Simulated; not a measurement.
# Run report: Ga46NaN48 (charge −1), geometry relaxation (part 1 of 3)

- system: Ga46NaN48 (defect cell, 95 atoms in the cell, total charge −1)
- method: DFT, PBEsol, PAW, plane waves

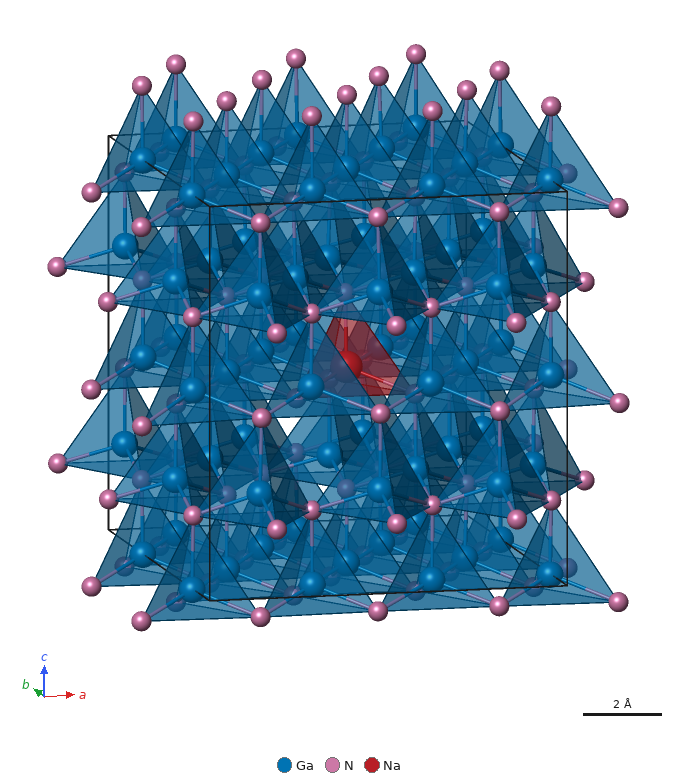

**Figure 1.** The input geometry (polyhedral view of the cell of the calculation, seen slightly off an axis; polyhedra are completed across the faces of the cell). An atom can appear more than once, as a periodic image.

Input file:
```yaml
crystal:
  lattice:
    - [9.548238, 0.000000, 0.000000]
    - [0.000000, 11.025355, 0.000000]
    - [0.000000, 0.000000, 10.371236]
  atoms:
    - { symbol: Ga, position: [0.164370, 0.084071, 0.250859] }
    - { symbol: Ga, position: [0.164158, 0.085205, 0.752630] }
    - { symbol: Ga, position: [0.997758, 0.331228, 0.247643] }
    - { symbol: Ga, position: [0.000047, 0.335720, 0.750485] }
    - { symbol: Ga, position: [0.500315, 0.082992, 0.247635] }
    - { symbol: Ga, position: [0.498519, 0.082732, 0.749757] }
    - { symbol: Ga, position: [0.334058, 0.332313, 0.747326] }
    - { symbol: Ga, position: [0.166256, 0.583605, 0.250129] }
    - { symbol: Ga, position: [0.165183, 0.580493, 0.752324] }
    - { symbol: Ga, position: [0.998199, 0.833906, 0.247417] }
    - { symbol: Ga, position: [0.000267, 0.834031, 0.749662] }
    - { symbol: Ga, position: [0.834640, 0.083626, 0.248067] }
    - { symbol: Ga, position: [0.833316, 0.085454, 0.749584] }
    - { symbol: Ga, position: [0.670326, 0.331278, 0.248957] }
    - { symbol: Ga, position: [0.665719, 0.332421, 0.747680] }
    - { symbol: Ga, position: [0.500340, 0.581583, 0.246175] }
    - { symbol: Ga, position: [0.494932, 0.582873, 0.746850] }
    - { symbol: Ga, position: [0.333342, 0.834432, 0.251457] }
    - { symbol: Ga, position: [0.335762, 0.833219, 0.748757] }
    - { symbol: Ga, position: [0.835355, 0.583061, 0.249450] }
    - { symbol: Ga, position: [0.832002, 0.581408, 0.748614] }
    - { symbol: Ga, position: [0.663501, 0.832256, 0.251108] }
    - { symbol: Ga, position: [0.667593, 0.830508, 0.750277] }
    - { symbol: Ga, position: [0.001522, 0.168347, 0.503866] }
    - { symbol: Ga, position: [0.999042, 0.168050, 0.998224] }
    - { symbol: Ga, position: [0.330603, 0.166057, 0.500522] }
    - { symbol: Ga, position: [0.335201, 0.168767, 0.997481] }
    - { symbol: Ga, position: [0.166946, 0.414897, 0.498595] }
    - { symbol: Ga, position: [0.165559, 0.415427, 0.998815] }
    - { symbol: Ga, position: [0.003187, 0.667865, 0.496916] }
    - { symbol: Ga, position: [0.001488, 0.665374, 0.997472] }
    - { symbol: Ga, position: [0.666852, 0.169948, 0.496260] }
    - { symbol: Ga, position: [0.668348, 0.165227, 0.997618] }
    - { symbol: Ga, position: [0.500055, 0.414267, 0.003170] }
    - { symbol: Ga, position: [0.332276, 0.666030, 0.499881] }
    - { symbol: Ga, position: [0.331969, 0.666576, 0.003001] }
    - { symbol: Ga, position: [0.167886, 0.916763, 0.497295] }
    - { symbol: Ga, position: [0.165044, 0.919082, 0.999601] }
    - { symbol: Ga, position: [0.833422, 0.415081, 0.497721] }
    - { symbol: Ga, position: [0.831948, 0.419108, 0.001127] }
    - { symbol: Ga, position: [0.664944, 0.664425, 0.498450] }
    - { symbol: Ga, position: [0.668787, 0.663922, 0.001942] }
    - { symbol: Ga, position: [0.500637, 0.916788, 0.496870] }
    - { symbol: Ga, position: [0.503484, 0.915208, 0.997075] }
    - { symbol: Ga, position: [0.833421, 0.915377, 0.497249] }
    - { symbol: Ga, position: [0.835445, 0.915832, 0.003101] }
    - { symbol: N, position: [0.001280, 0.164686, 0.186476] }
    - { symbol: N, position: [0.000155, 0.165334, 0.689805] }
    - { symbol: N, position: [0.332273, 0.164809, 0.187110] }
    - { symbol: N, position: [0.333341, 0.168369, 0.685599] }
    - { symbol: N, position: [0.165628, 0.416709, 0.186019] }
    - { symbol: N, position: [0.166241, 0.417852, 0.689485] }
    - { symbol: N, position: [0.998194, 0.663362, 0.187127] }
    - { symbol: N, position: [0.001534, 0.666235, 0.692942] }
    - { symbol: N, position: [0.669962, 0.165637, 0.186934] }
    - { symbol: N, position: [0.666013, 0.166154, 0.688200] }
    - { symbol: N, position: [0.500965, 0.415111, 0.189789] }
    - { symbol: N, position: [0.497707, 0.419095, 0.686352] }
    - { symbol: N, position: [0.334185, 0.664643, 0.189131] }
    - { symbol: N, position: [0.332357, 0.664219, 0.688651] }
    - { symbol: N, position: [0.165508, 0.918025, 0.189081] }
    - { symbol: N, position: [0.165326, 0.918181, 0.686493] }
    - { symbol: N, position: [0.837257, 0.418216, 0.188291] }
    - { symbol: N, position: [0.834505, 0.418464, 0.689140] }
    - { symbol: N, position: [0.661354, 0.666800, 0.185598] }
    - { symbol: N, position: [0.669589, 0.666427, 0.687823] }
    - { symbol: N, position: [0.500446, 0.916458, 0.191183] }
    - { symbol: N, position: [0.498914, 0.916619, 0.693495] }
    - { symbol: N, position: [0.836646, 0.918994, 0.189128] }
    - { symbol: N, position: [0.834295, 0.918214, 0.688112] }
    - { symbol: N, position: [0.168837, 0.081659, 0.442319] }
    - { symbol: N, position: [0.166239, 0.083838, 0.937118] }
    - { symbol: N, position: [0.001180, 0.332759, 0.439983] }
    - { symbol: N, position: [0.000629, 0.335172, 0.936579] }
    - { symbol: N, position: [0.501021, 0.081109, 0.440805] }
    - { symbol: N, position: [0.494251, 0.082764, 0.939550] }
    - { symbol: N, position: [0.337136, 0.334880, 0.440627] }
    - { symbol: N, position: [0.328971, 0.334507, 0.940604] }
    - { symbol: N, position: [0.165000, 0.583156, 0.437646] }
    - { symbol: N, position: [0.165223, 0.583792, 0.934015] }
    - { symbol: N, position: [0.999875, 0.836266, 0.439521] }
    - { symbol: N, position: [0.997963, 0.833800, 0.937099] }
    - { symbol: N, position: [0.835103, 0.083220, 0.434211] }
    - { symbol: N, position: [0.833756, 0.085387, 0.939106] }
    - { symbol: N, position: [0.668705, 0.333528, 0.439672] }
    - { symbol: N, position: [0.670739, 0.335300, 0.939406] }
    - { symbol: N, position: [0.498942, 0.585575, 0.438572] }
    - { symbol: N, position: [0.503460, 0.584225, 0.937706] }
    - { symbol: N, position: [0.332170, 0.830413, 0.438792] }
    - { symbol: N, position: [0.332222, 0.834835, 0.941086] }
    - { symbol: N, position: [0.834576, 0.584599, 0.436842] }
    - { symbol: N, position: [0.835261, 0.584094, 0.937049] }
    - { symbol: N, position: [0.663163, 0.832691, 0.436983] }
    - { symbol: N, position: [0.666852, 0.834817, 0.939498] }
    - { symbol: Na, position: [0.501257, 0.420092, 0.498841] }
  symmetry: { detect: false }
kpoints:
  mp_grid: { grid: [1, 1, 1], shift: [0.25, 0.25, 0.25] }
hamiltonian:
  xc: pbesol
total_charge: -1
scf:
  occupations: { method: fermi_dirac, width: 0.01 }
relax:
  f_tol: 0.03
  max_steps: 80
  escape_saddle: false
  adjacent_minimum: "off"
output:
  forces: true
  eigenvalues: true
  populations: true
  charged_corrections: { epsilon: 9.5 }
```

Run on 1 × NVIDIA H100 80GB HBM3, 4 threads of AMD EPYC, 45 GiB of memory available, shared host.

Command:
```bash
dft run in.yaml --threads 4 --pin off --max-ram 42750MiB --runs-dir r --events-out ev --progress --plain --backend cuda --devices 0, --max-vram 37GiB
```

Output:
```
Pseudopotentials: kind: paw
Functional definition: PBEsol
  exchange = pbesol_x
  correlation = pbesol_c
Crystal: 95 atoms, lattice volume = 1091.808 Å³
Basis set: ecut = 420 eV, 21341 PW (Γ), exchange–correlation on 128×150×144 points (8 copies of the dense FFT grid, shifted against one another)
Bands: 519, of which v1, the nominal top of the filled ones, is band 424 counted from 1 (423 counted from 0)
Symmetry: 1 space group operations
k-points: 1
Non-local potential: Ga, projectors of the file, l = 0: 2, l = 1: 2, l = 2: 3, l = 3: 1
Non-local potential: N, projectors of the file, l = 0: 2, l = 1: 2, l = 2: 1
Non-local potential: Na, projectors of the file, l = 0: 3, l = 1: 2, l = 2: 1
PAW form: soft (Blöchl's): semilocal exchange-correlation on the pseudo side does not see the compensation charge
PAW frozen core: Ga, regenerated for the run's functional, and the local potential with it (the file was generated under x = pbe(κ = 0.804, μ = 0.2195149727645171), c = pbe(β = 0.06672455060314922))
PAW frozen core: N, regenerated for the run's functional, and the local potential with it (the file was generated under x = pbe(κ = 0.804, μ = 0.2195149727645171), c = pbe(β = 0.06672455060314922))
PAW frozen core: Na, regenerated for the run's functional, and the local potential with it (the file was generated under x = pbe(κ = 0.804, μ = 0.2195149727645171), c = pbe(β = 0.06672455060314922))
PAW one-centre angular grid: Ga, 590 points (default); XC on 64 Gauss nodes
PAW one-centre angular grid: N, 110 points (default); XC on 64 Gauss nodes
PAW one-centre angular grid: Na, 110 points (default); XC on 64 Gauss nodes
Initial density: superposition of atomic densities (neutral atoms scaled as one to the charged cell's electrons: chi_scale 0, normalization atom), corrected by the library's trained network
Initial wavefunctions: pseudopotential atomic-orbital guess
Functional: x = pbesol(κ = 0.804, μ = 0.12345679012345678), c = pbesol(β = 0.046)
SCF iter   1: F=—  HF=-191861.336476 eV  |F-HF|=—  |Δ(HF+E_count)|=         —  Δρ=1.77e-2  dr2=3.90e0  ethr=1.77e-3  ⟨swp⟩=6.0  Hψ=2041  notcnv=0  defer=56
preconditioner: auto → LDOS  [insulator: Δε(μ)=0.050 eV  Ē_g=16.288 eV  σ=0.010 eV  W_gap=0.85  n_scr=330 (ndim 8)  ℏωp=32.7 eV  f_vac=0.012  D(μ)=28.17/eV (n_scr^D=190)  ε∞_Penn≈5.0  β→1.0]
SCF iter   2: F=—  HF=-191861.319879 eV  |F-HF|=—  |Δ(HF+E_count)|=   1.66e-2  Δρ=1.81e-2  dr2=3.05e0  ethr=4.60e-4  ⟨swp⟩=2.0  Hψ=1027  notcnv=0  defer=88
preconditioner: auto → Resta (q_TF=auto, 2.616 Å⁻¹)  ε∞=4.9  [insulator: Δε(μ)=0.027 eV  Ē_g=16.516 eV  σ=0.010 eV  W_gap=0.58  n_scr=330 (ndim 8)  ℏωp=32.7 eV  f_vac=0.010  D(μ)=65.93/eV (n_scr^D=666)  ε∞_Penn≈4.9  β→0.5]
SCF iter   3: F=—  HF=-191860.648291 eV  |F-HF|=—  |Δ(HF+E_count)|=   6.72e-1  Δρ=1.29e-2  dr2=3.21e0  ethr=3.60e-4  ⟨swp⟩=2.0  Hψ=854  notcnv=0  defer=88
SCF iter   4: F=—  HF=-191860.573960 eV  |F-HF|=—  |Δ(HF+E_count)|=   7.43e-2  Δρ=3.16e-3  dr2=1.43e-1  ethr=3.60e-4  ⟨swp⟩=2.0  Hψ=435  notcnv=0  defer=88
SCF iter   5: F=—  HF=-191860.560978 eV  |F-HF|=—  |Δ(HF+E_count)|=   1.30e-2  Δρ=2.77e-3  dr2=1.31e-1  ethr=1.69e-5  ⟨swp⟩=2.0  Hψ=608  notcnv=0  defer=88
SCF iter   6: F=—  HF=-191860.559758 eV  |F-HF|=—  |Δ(HF+E_count)|=   1.22e-3  Δρ=1.05e-3  dr2=2.17e-2  ethr=1.55e-5  ⟨swp⟩=1.0  Hψ=431  notcnv=0  defer=88
SCF iter   7: F=—  HF=-191860.560349 eV  |F-HF|=—  |Δ(HF+E_count)|=   5.91e-4  Δρ=5.18e-4  dr2=4.91e-3  ethr=2.56e-6  ⟨swp⟩=1.0  Hψ=431  notcnv=0  defer=88
SCF iter   8: F=—  HF=-191860.560251 eV  |F-HF|=—  |Δ(HF+E_count)|=   9.80e-5  Δρ=4.99e-4  dr2=5.19e-3  ethr=5.79e-7  ⟨swp⟩=1.0  Hψ=431  notcnv=0  defer=88
SCF iter   9: F=—  HF=-191860.560176 eV  |F-HF|=—  |Δ(HF+E_count)|=   7.50e-5  Δρ=2.31e-4  dr2=1.26e-3  ethr=5.79e-7  ⟨swp⟩=1.0  Hψ=431  notcnv=0  defer=88
SCF iter  10: F=—  HF=-191860.560156 eV  |F-HF|=—  |Δ(HF+E_count)|=   2.06e-5  Δρ=1.43e-4  dr2=5.17e-4  ethr=1.48e-7  ⟨swp⟩=1.0  Hψ=431  notcnv=0  defer=88
SCF iter  11: F=—  HF=-191860.560148 eV  |F-HF|=—  |Δ(HF+E_count)|=   7.63e-6  Δρ=7.52e-5  dr2=1.32e-4  ethr=6.10e-8  ⟨swp⟩=1.0  Hψ=431  notcnv=0  defer=88
SCF iter  12: F=—  HF=-191860.560145 eV  |F-HF|=—  |Δ(HF+E_count)|=   3.18e-6  Δρ=4.07e-5  dr2=4.09e-5  ethr=1.55e-8  ⟨swp⟩=1.0  Hψ=431  notcnv=0  defer=88
SCF iter  13: F=-191860.560140 eV  HF=-191860.560144 eV  |F-HF|=3.43e-6  |Δ(HF+E_count)|=   1.33e-6  Δρ=1.28e-5  dr2=3.90e-6  ethr=2.65e-9  ⟨swp⟩=10.0  Hψ=2238  notcnv=0
SCF 1 converged in 13 iterations: F = -191860.560140 eV  dr2 = 3.90e-6
  greatest PAW one-centre occupation: 1.002 electrons in one spin orbital (limit 2), on the Na atom at site 94 (counted from 0), in its partial waves of l = 1
relax step   1: F+E_penalty+E_count = -191860.56014025 eV  Δ(F+E_penalty+E_count) = +0.000e0 eV  max|allowed force component| = 3.613e0 eV/Å  Δτ_max = 0.0000 Å  (13 SCF iters, dr2 threshold 2.25e-5 eV, accepted)
Initial density: handed on by an earlier stage of this run
Initial wavefunctions: those handed on with the density
iter 1 solved again at ethr=3.94e-4 eV; its pass at ethr=3.10e-3 eV (dr2=3.34e0 eV) is discarded
SCF iter   1: F=—  HF=-191862.727761 eV  |F-HF|=—  |Δ(HF+E_count)|=         —  Δρ=1.40e-2  dr2=3.09e0  ethr=3.94e-4  ⟨swp⟩=1.0  Hψ=1309  notcnv=0  defer=88
preconditioner: auto → LDOS  [insulator: Δε(μ)=0.043 eV  Ē_g=16.461 eV  σ=0.010 eV  W_gap=0.79  n_scr=330 (ndim 8)  ℏωp=32.7 eV  f_vac=0.011  D(μ)=38.00/eV (n_scr^D=286)  ε∞_Penn≈4.9  β→1.0]
SCF iter   2: F=—  HF=-191862.590034 eV  |F-HF|=—  |Δ(HF+E_count)|=   1.38e-1  Δρ=5.51e-3  dr2=3.63e-1  ethr=3.65e-4  ⟨swp⟩=2.0  Hψ=441  notcnv=0  defer=88
SCF iter   3: F=—  HF=-191862.598929 eV  |F-HF|=—  |Δ(HF+E_count)|=   8.90e-3  Δρ=4.23e-3  dr2=2.56e-1  ethr=4.29e-5  ⟨swp⟩=3.0  Hψ=862  notcnv=0  defer=88
SCF iter   4: F=—  HF=-191862.593631 eV  |F-HF|=—  |Δ(HF+E_count)|=   5.30e-3  Δρ=2.75e-3  dr2=1.41e-1  ethr=3.02e-5  ⟨swp⟩=2.0  Hψ=437  notcnv=0  defer=88
relax step   2: F+E_penalty+E_count = -191862.58559439 eV  Δ(F+E_penalty+E_count) = -2.025e0 eV  max|allowed force component| = 1.966e0 eV/Å  Δτ_max = 0.1172 Å  (15 SCF iters, dr2 threshold 1.00e-4 eV, accepted)
preconditioner: auto → LDOS  [insulator: Δε(μ)=0.067 eV  Ē_g=16.476 eV  σ=0.010 eV  W_gap=0.93  n_scr=330 (ndim 8)  ℏωp=32.7 eV  f_vac=0.012  D(μ)=12.94/eV (n_scr^D=64)  ε∞_Penn≈4.9  β→1.0]
relax step   3: F+E_penalty+E_count = -191863.56360896 eV  Δ(F+E_penalty+E_count) = -9.780e-1 eV  max|allowed force component| = 3.673e-1 eV/Å  Δτ_max = 0.2000 Å  (15 SCF iters, dr2 threshold 1.00e-4 eV, accepted)
preconditioner: auto → LDOS  [insulator: Δε(μ)=0.085 eV  Ē_g=16.491 eV  σ=0.010 eV  W_gap=0.97  n_scr=330 (ndim 8)  ℏωp=32.7 eV  f_vac=0.015  D(μ)=5.44/eV (n_scr^D=18)  ε∞_Penn≈4.9  β→1.0]
relax step   4: F+E_penalty+E_count = -191863.53574090 eV  Δ(F+E_penalty+E_count) = +2.787e-2 eV  max|allowed force component| = 3.637e-1 eV/Å  Δτ_max = 0.2000 Å  (17 SCF iters, dr2 threshold 8.43e-6 eV, rejected (line search))
preconditioner: auto → LDOS  [insulator: Δε(μ)=0.088 eV  Ē_g=16.488 eV  σ=0.010 eV  W_gap=0.98  n_scr=330 (ndim 8)  ℏωp=32.7 eV  f_vac=0.014  D(μ)=4.88/eV (n_scr^D=18)  ε∞_Penn≈4.9  β→1.0]
relax step   5: F+E_penalty+E_count = -191863.61143865 eV  Δ(F+E_penalty+E_count) = -4.783e-2 eV  max|allowed force component| = 1.908e-1 eV/Å  Δτ_max = 0.1000 Å  (25 SCF iters, accepted)
preconditioner: auto → LDOS  [insulator: Δε(μ)=0.024 eV  Ē_g=16.479 eV  σ=0.010 eV  W_gap=0.53  n_scr=330 (ndim 8)  ℏωp=32.7 eV  f_vac=0.013  D(μ)=71.81/eV (n_scr^D=748)  ε∞_Penn≈4.9  β→1.0]
```

The PBEsol relaxation behind this (95 atoms in its input) took 38 s of wall time on one NVIDIA H100 GPU, with 4 threads of AMD EPYC 7R13. The machine was shared, and the program was a development build.
